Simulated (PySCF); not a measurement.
NMR shielding calculation of C5H6F2O

C5H6F2O, SMILES FC(F)C1=CCOC1, computed with GIAO PBE0/pcSseg-1 NMR shielding, non-relativistic, gas phase (PySCF 2.14.0).

The geometry comes from this level: GFN2-xTB. Figures and captions count atoms from 1; the log counts them from 0 in places.

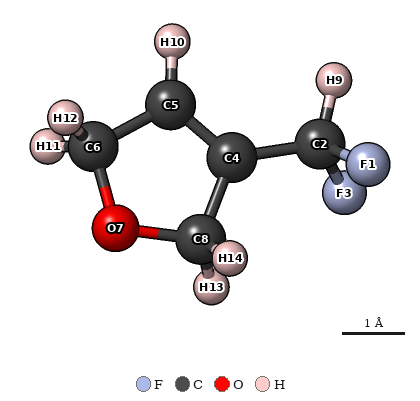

*The input geometry (ball-and-stick view, seen at a tilt; atoms are numbered from 1 in the order of the input).*

**Summary**

```csv
quantity,value
outcome,converged
total energy,−468.471174 hartree
HOMO,−7.13 eV
LUMO,−0.48 eV
dipole moment,2.73 D
"isotropic shielding, F",303.9 to 306.5 ppm
"isotropic shielding, C",42.8 to 108.6 ppm
"isotropic shielding, O",315.4 ppm
"isotropic shielding, H",24.9 to 26.6 ppm
hardware,"1 CPU thread, shared host"
wall time,22 s
peak memory,0.84 GiB
```

**Input**
```
{"job": {"kind": "nmr", "xc": "PBE0", "basis": "pcSseg-1"}, "charge": 0, "multiplicity": 1}
F      2.415379    -0.853708     0.860652
C      1.915992     0.031676    -0.040316
F      2.363523    -0.385297    -1.253904
C      0.425805     0.052394     0.000486
C     -0.382923     1.084168     0.192717
C     -1.801308     0.615636     0.144322
O     -1.736897    -0.782691    -0.088178
C     -0.385441    -1.197941    -0.190818
H      2.368564     1.013879     0.165271
H     -0.121564     2.112210     0.358546
H     -2.362962     1.099794    -0.667041
H     -2.329124     0.808526     1.088874
H     -0.206332    -1.652579    -1.174841
H     -0.163390    -1.946542     0.582063
```

The first line tells a small driver script what to run in PySCF; the rest is the geometry in Å.

Run as:
```bash
OMP_NUM_THREADS=1 python <driver script> task.json out
```

**Log**
```
coarse grid: 12408 points
cycle   1  E = -468.2802544435  dE =  1.307e+00  |g| = 8.330e-01  |ddm| = 3.407e+00
cycle   2  E = -468.1549834305  dE =  1.253e-01  |g| = 1.226e+00  |ddm| = 1.485e+00
cycle   3  E = -468.3983989942  dE = -2.434e-01  |g| = 7.746e-02  |ddm| = 9.581e-01
cycle   4  E = -468.3992027796  dE = -8.038e-04  |g| = 4.703e-02  |ddm| = 9.519e-02
cycle   5  E = -468.3996841956  dE = -4.814e-04  |g| = 1.194e-02  |ddm| = 4.622e-02
cycle   6  E = -468.3997109231  dE = -2.673e-05  |g| = 5.172e-03  |ddm| = 1.323e-02
cycle   7  E = -468.3997175114  dE = -6.588e-06  |g| = 5.682e-04  |ddm| = 4.970e-03
final grid: 122688 points
cycle   8  E = -468.4711467745  dE = -3.614e-05  |g| = 1.209e-02  |ddm| = 3.290e-02
cycle   9  E = -468.4711187840  dE =  2.799e-05  |g| = 1.771e-02  |ddm| = 2.003e-02
cycle  10  E = -468.4711738150  dE = -5.503e-05  |g| = 1.134e-03  |ddm| = 1.221e-02
cycle  11  E = -468.4711740890  dE = -2.740e-07  |g| = 2.265e-04  |ddm| = 1.180e-03
cycle  12  E = -468.4711740978  dE = -8.820e-09  |g| = 1.024e-04  |ddm| = 2.652e-04
cycle  13  E = -468.4711740999  dE = -2.066e-09  |g| = 3.448e-05  |ddm| = 1.132e-04
cycle  14  E = -468.4711741001  dE = -2.547e-10  |g| = 1.041e-05  |ddm| = 3.409e-05
```

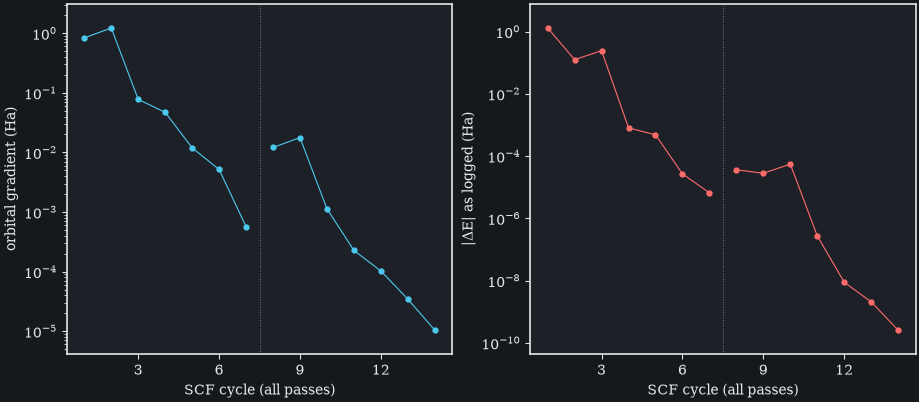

*Convergence of the self-consistent field: orbital gradient and size of the energy change against the SCF cycle. The dotted line marks the change from a coarse to the final integration grid.*

The first 7 cycles use a coarse grid, the final grid takes over at cycle 8, and the field converges after 14 cycles in all.

```
converged SCF energy = -468.4711741001

GIAO shielding tensors (ppm)
atom      isotropic    diamagn.    paramagn.     s11        s22        s33       span
  0 F      306.462     471.463    -165.001    195.117    338.490    385.781    190.664
  1 C       69.235     234.182    -164.947     53.086     70.319     84.301     31.215
  2 F      303.921     471.433    -167.512    189.914    336.273    385.577    195.663
  3 C       42.755     265.392    -222.637    -58.645     62.980    123.929    182.574
  4 C       49.540     254.299    -204.759    -49.882     59.739    138.763    188.644
  5 C      104.632     244.495    -139.863     64.713     97.750    151.433     86.719
  6 O      315.415     395.777     -80.361    220.010    320.888    405.348    185.338
  7 C      108.585     242.740    -134.155     69.654     98.311    157.789     88.135
  8 H       24.947      27.539      -2.592     23.024     23.773     28.042      5.018
  9 H       25.529      32.723      -7.193     23.515     25.236     27.837      4.321
 10 H       26.553      28.001      -1.448     22.519     25.114     32.025      9.506
 11 H       26.550      27.993      -1.444     22.516     25.113     32.021      9.505
 12 H       26.419      28.598      -2.179     21.785     26.679     30.791      9.006
 13 H       26.417      28.621      -2.203     21.727     26.688     30.836      9.109
```

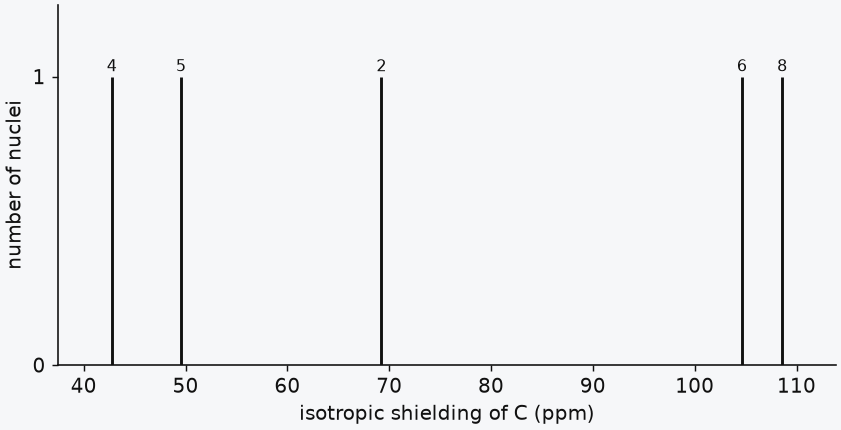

*Isotropic shieldings of the carbon nuclei in this fixed geometry, labelled by atom number; shielding grows to the right, so chemical shift grows to the left.*

The least shielded is C4 (42.8 ppm), the most shielded C8 (108.6 ppm).

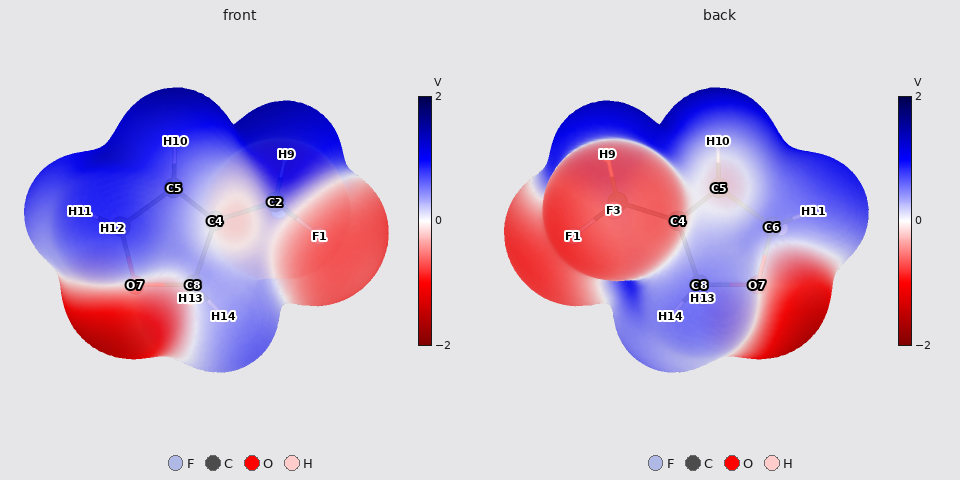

*The molecular electrostatic potential painted on the density surface at 0.002 e/bohr³, seen at a tilt and from behind; the colour scale runs from red (negative) to blue (positive).*

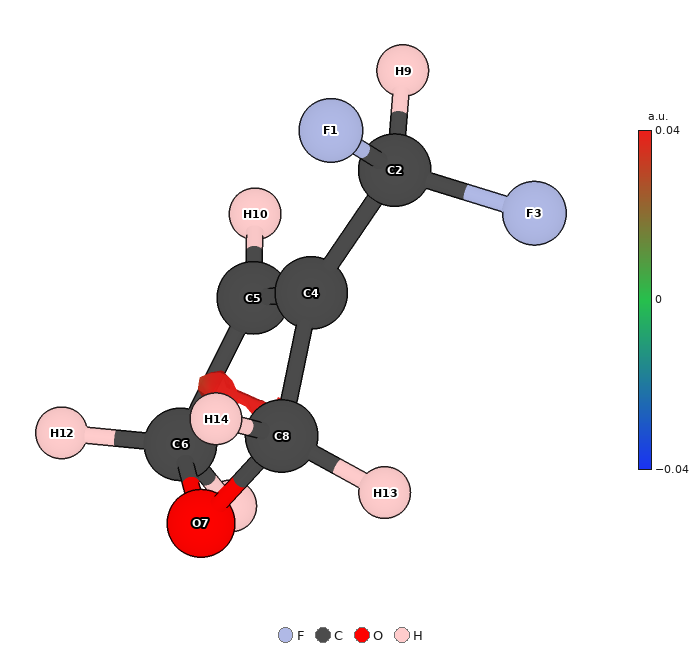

*Non-covalent interaction (NCI) plot: the surface where the reduced density gradient is 0.5, for densities under 0.05 a.u., coloured by sign(λ₂)ρ; seen at an oblique angle.*

Hardware used: one thread of Arm Neoverse V2. The machine was shared with other jobs.
